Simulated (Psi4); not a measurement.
BNH4 (charge −1): molecular dynamics (part 1 of 2)

The run: molecular dynamics of BNH4, charge −1, multiplicity 2. Method and program: SVWN-RPA/pcseg-1, UKS (Psi4 1.11).

The geometry comes from this level: GFN2-xTB.

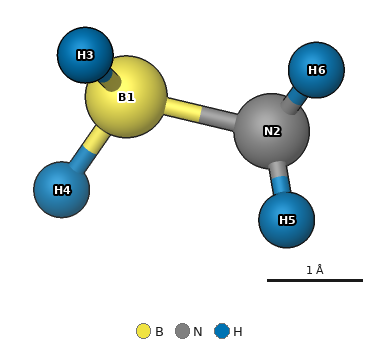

The starting structure (ball-and-stick view, seen at a tilt; atoms are numbered from 1 in the order of the input).

The input (bh4n_ase.py):
```python
import numpy as np
from ase.calculators.psi4 import Psi4
from ase import Atoms
from ase import units
from ase.md.velocitydistribution import MaxwellBoltzmannDistribution, Stationary
from ase.md.verlet import VelocityVerlet

mol = Atoms(['B', 'N', 'H', 'H', 'H', 'H'], positions=[
    [-0.409200, -0.684370, 0.181230],
    [-0.175110, 0.868880, 0.098520],
    [0.620240, -1.323070, 0.573900],
    [-0.807710, -1.131940, -0.915350],
    [0.296220, 1.134010, -0.776380],
    [0.475560, 1.136490, 0.838070],
])
calc = Psi4(atoms=mol, method='svwn', basis='pcseg-1', memory='1600MB', num_threads=1, charge=-1, multiplicity=2, label='bh4n', reference='uks')
mol.calc = calc

MaxwellBoltzmannDistribution(mol, temperature_K=100.0, rng=np.random.default_rng(484))
Stationary(mol)
dyn = VelocityVerlet(mol, 0.25 * units.fs)
def show():
    ep, ek = mol.get_potential_energy(), mol.get_kinetic_energy()
    print(f'step {dyn.nsteps:3d}  Epot {ep:14.6f}  Ekin {ek:9.6f}  Etot {ep + ek:14.6f} eV  T {mol.get_temperature():7.1f} K')
dyn.attach(show)
dyn.run(15)
```

Launched with:
```bash
python bh4n_ase.py
```

What the program printed:
```
gradient() will perform analytic gradient computation.

   => Loading Basis Set <=

    Name: PCSEG-1
    Role: ORBITAL
    Keyword: BASIS

         ---------------------------------------------------------
                                   SCF
                              UKS Reference
                        1 Threads,   1525 MiB Core
         ---------------------------------------------------------

  ==> Geometry <==

    Molecular point group: c1
    Full point group: C1

    Geometry (in Angstrom), charge = -1, multiplicity = 2:

       Center              X                  Y                   Z               Mass
    ------------   -----------------  -----------------  -----------------  -----------------
         B           -0.171501759164    -0.818951357635     0.068949081079    11.009305360000
         N            0.036626951894     0.700670110261    -0.006870101800    14.003074004430
         H            0.793193168056    -1.507048803190     0.463618256294     1.007825032230
         H           -0.607327557100    -1.278555747613    -1.002126504471     1.007825032230
         H            0.503385281768     1.039010713953    -0.873704882680     1.007825032230
         H            0.675296796113     0.957320093848     0.754480962315     1.007825032230

  Running in c1 symmetry.

  Rotational constants: A =      3.91649  B =      0.77757  C =      0.70816 [cm^-1]
  Rotational constants: A = 117413.56282  B =  23310.81290  C =  21229.98254 [MHz]
  Nuclear repulsion =   30.465791997203926

  Charge       = -1
  Multiplicity = 2
  Electrons    = 17
  Nalpha       = 9
  Nbeta        = 8

  ==> Algorithm <==

  SCF Algorithm Type is DF.
  DIIS enabled.
  MOM disabled.
  Fractional occupation disabled.
  Guess Type is SAD.
  Energy threshold   = 1.00e-08
  Density threshold  = 1.00e-08
  Integral threshold = 1.00e-12

  ==> Primary Basis <==

  Basis Set: PCSEG-1
    Blend: PCSEG-1
    Number of shells: 24
    Number of basis functions: 48
    Number of Cartesian functions: 50
    Spherical Harmonics?: true
    Max angular momentum: 2

  ==> DFT Potential <==

   => LibXC <=

    Version 7.1.2

   => Composite Functional: SVWN <=

    Slater exchange
    Vosko, Wilk & Nusair (VWN5_RPA)

    Deriv               =              1
    GGA                 =          FALSE
    Meta                =          FALSE

    Exchange Hybrid     =          FALSE
    MP2 Hybrid          =          FALSE

   => Exchange Functionals <=

    1.0000         XC_LDA_X

   => Correlation Functionals <=

    1.0000   XC_LDA_C_VWN_RPA

   => LibXC Density Thresholds  <==

    XC_LDA_C_VWN_RPA:  1.00E-15
    XC_LDA_X:  1.00E-15

   => Molecular Quadrature <=

    Radial Scheme          =       TREUTLER
    Pruning Scheme         =           NONE
    Nuclear Scheme         =       TREUTLER

    Blocking Scheme        =         OCTREE
    BS radius alpha        =              1
    Pruning alpha          =              1
    Radial Points          =             75
    Spherical Points       =            302
    Total Points           =         131026
    Total Blocks           =           1046
    Max Points             =            256
    Max Functions          =             48
    Weights Tolerance      =       1.00E-15

   => Loading Basis Set <=

    Name: (PCSEG-1 AUX)
    Role: JKFIT
    Keyword: DF_BASIS_SCF

  ==> Integral Setup <==

  DFHelper Memory: AOs need 0.005 GiB; user supplied 1.075 GiB.
  SCF_SUBTYPE=INCORE selected. In-core MEM_DF algorithm will be used.
  Using in-core AOs.

  ==> MemDFJK: Density-Fitted J/K Matrices <==

    J tasked:                   Yes
    K tasked:                    No
    wK tasked:                   No
    Memory [MiB]:              1101
    Algorithm:                 Core
    Schwarz Cutoff:           1E-12
    Mask sparsity (%):       0.0000
    Fitting Condition:        1E-10

   => Auxiliary Basis Set <=

  Basis Set: (PCSEG-1 AUX)
    Blend: DEF2-UNIVERSAL-JKFIT
    Number of shells: 74
    Number of basis functions: 224
    Number of Cartesian functions: 262
    Spherical Harmonics?: true
    Max angular momentum: 4

  Cached 100.0% of DFT collocation blocks in 0.042 [GiB].

  Minimum eigenvalue in the overlap matrix is 1.4360215540E-02.
  Reciprocal condition number of the overlap matrix is 2.9358511110E-03.
    Using symmetric orthogonalization.

  ==> Pre-Iterations <==

  SCF Guess: Superposition of Atomic Densities via on-the-fly atomic UHF (no occupation information).

   -------------------------
    Irrep   Nso     Nmo
   -------------------------
     A         48      48
   -------------------------
    Total      48      48
   -------------------------

  ==> Iterations <==

                           Total Energy        Delta E     RMS |[F,P]|

   @DF-UKS iter SAD:   -80.94089225934354   -8.09409e+01   0.00000e+00
   @DF-UKS iter   1:   -80.93469863229734    6.19363e-03   2.06945e-02 ADIIS/DIIS
   @DF-UKS iter   2:   -79.21941132638298    1.71529e+00   3.77184e-02 ADIIS/DIIS
   @DF-UKS iter   3:   -81.46048805523358   -2.24108e+00   4.39742e-03 ADIIS/DIIS
   @DF-UKS iter   4:   -81.46514610925925   -4.65805e-03   4.56121e-03 ADIIS/DIIS
   @DF-UKS iter   5:   -81.49467809814973   -2.95320e-02   2.79083e-04 ADIIS/DIIS
   @DF-UKS iter   6:   -81.49481247968366   -1.34382e-04   6.79888e-05 DIIS
   @DF-UKS iter   7:   -81.49482065622941   -8.17655e-06   1.09410e-05 DIIS
   @DF-UKS iter   8:   -81.49482085402244   -1.97793e-07   3.21540e-06 DIIS
   @DF-UKS iter   9:   -81.49482087091997   -1.68975e-08   7.56443e-07 DIIS
   @DF-UKS iter  10:   -81.49482087183675   -9.16785e-10   1.75428e-07 DIIS
   @DF-UKS iter  11:   -81.49482087188784   -5.10880e-11   3.87325e-08 DIIS
   @DF-UKS iter  12:   -81.49482087189065   -2.81375e-12   8.13170e-09 DIIS
  Energy and wave function converged.

  ==> Post-Iterations <==

   Electrons on quadrature grid:
      Nalpha   =    9.0000028423 ; deviation = 2.842e-06
      Nbeta    =    8.0000014629 ; deviation = 1.463e-06
      Ntotal   =   17.0000043053 ; deviation = 4.305e-06

   @Spin Contamination Metric:   1.352868401E-03
   @S^2 Expected:                7.500000000E-01
   @S^2 Observed:                7.513528684E-01
   @S   Expected:                5.000000000E-01
   @S   Observed:                5.000000000E-01

    Orbital Energies [Eh]
    ---------------------

    Alpha Occupied:

       1A    -13.615917     2A     -6.165199     3A     -0.544790
       4A     -0.215626     5A     -0.210621     6A     -0.111656
       7A     -0.048022     8A     -0.003330     9A      0.122948

    Alpha Virtual:

      10A      0.189957    11A      0.244247    12A      0.287041
      13A      0.311153    14A      0.324117    15A      0.421099
      16A      0.456886    17A      0.569808    18A      0.601416
      19A      0.692482    20A      0.733295    21A      0.802856
      22A      0.812540    23A      0.881007    24A      0.933890
      25A      0.940274    26A      1.375605    27A      1.482151
      28A      1.510982    29A      1.685292    30A      1.713765
      31A      1.806011    32A      1.861283    33A      1.938748
      34A      2.109950    35A      2.169533    36A      2.174846
      37A      2.295498    38A      2.314180    39A      2.384051
      40A      2.504625    41A      2.541858    42A      2.797167
      43A      2.848187    44A      2.936204    45A      3.018254
      46A      3.238211    47A      3.296555    48A      3.481196

    Beta Occupied:

       1A    -13.614353     2A     -6.157366     3A     -0.541458
       4A     -0.210468     5A     -0.200640     6A     -0.102865
       7A     -0.039829     8A      0.005894

    Beta Virtual:

       9A      0.166821    10A      0.196583    11A      0.248607
      12A      0.294270    13A      0.324202    14A      0.335984
      15A      0.432320    16A      0.493632    17A      0.586338
      18A      0.618622    19A      0.700992    20A      0.741017
      21A      0.812366    22A      0.824052    23A      0.887130
      24A      0.939777    25A      0.946414    26A      1.382688
      27A      1.498238    28A      1.525425    29A      1.711582
      30A      1.726740    31A      1.825335    32A      1.874596
      33A      1.953927    34A      2.115926    35A      2.176643
      36A      2.181731    37A      2.304190    38A      2.324725
      39A      2.393744    40A      2.512097    41A      2.552708
      42A      2.803355    43A      2.856658    44A      2.941508
      45A      3.028242    46A      3.248410    47A      3.303383
      48A      3.485061

    Final Occupation by Irrep:
              A
    DOCC [     8 ]
    SOCC [     1 ]
    NA   [     9 ]
    NB   [     8 ]

  @DF-UKS Final Energy:   -81.49482087189065

   => Energetics <=

    Nuclear Repulsion Energy =             30.4657919972039259
    One-Electron Energy =                -173.8656000557228936
    Two-Electron Energy =                  74.0481849753741983
    DFT Exchange-Correlation Energy =     -12.1431977887458835
    Empirical Dispersion Energy =           0.0000000000000000
    VV10 Nonlocal Energy =                  0.0000000000000000
    Total Energy =                        -81.4948208718906528

  UHF NO Occupations:
  HONO-2 :    7  A 1.9998071
  HONO-1 :    8  A 1.9996643
  HONO-0 :    9  A 1.0000000
  LUNO+0 :   10  A 0.0003357
  LUNO+1 :   11  A 0.0001929
  LUNO+2 :   12  A 0.0000876
  LUNO+3 :   13  A 0.0000529

Computation Completed

Properties will be evaluated at   0.000000,   0.000000,   0.000000 [a0]

Properties computed using the SCF density matrix

 Multipole Moments:

 ------------------------------------------------------------------------------------
     Multipole            Electronic (a.u.)      Nuclear  (a.u.)        Total (a.u.)
 ------------------------------------------------------------------------------------

 L = 1.  Multiply by 2.5417464519 to convert [e a0] to [Debye]
 Dipole X            :         -0.6451882            1.4426690            0.7974808
 Dipole Y            :          1.4676933            0.0390422            1.5067355
 Dipole Z            :          0.4471466           -0.6823375           -0.2351909
 Magnitude           :                                                    1.7209132

 ------------------------------------------------------------------------------------

	total time  =          2 seconds =       0.03 minutes

         ------------------------------------------------------------
                                   SCF GRAD
         ------------------------------------------------------------

  ==> Geometry <==

    Molecular point group: c1
    Full point group: C1

    Geometry (in Angstrom), charge = -1, multiplicity = 2:
```

Run time: the Psi4 run behind this (6 atoms in its input) took 33 s of wall time on one thread of Intel Xeon 6975P-C (Granite Rapids). The host was shared with other jobs, which can slow a run.
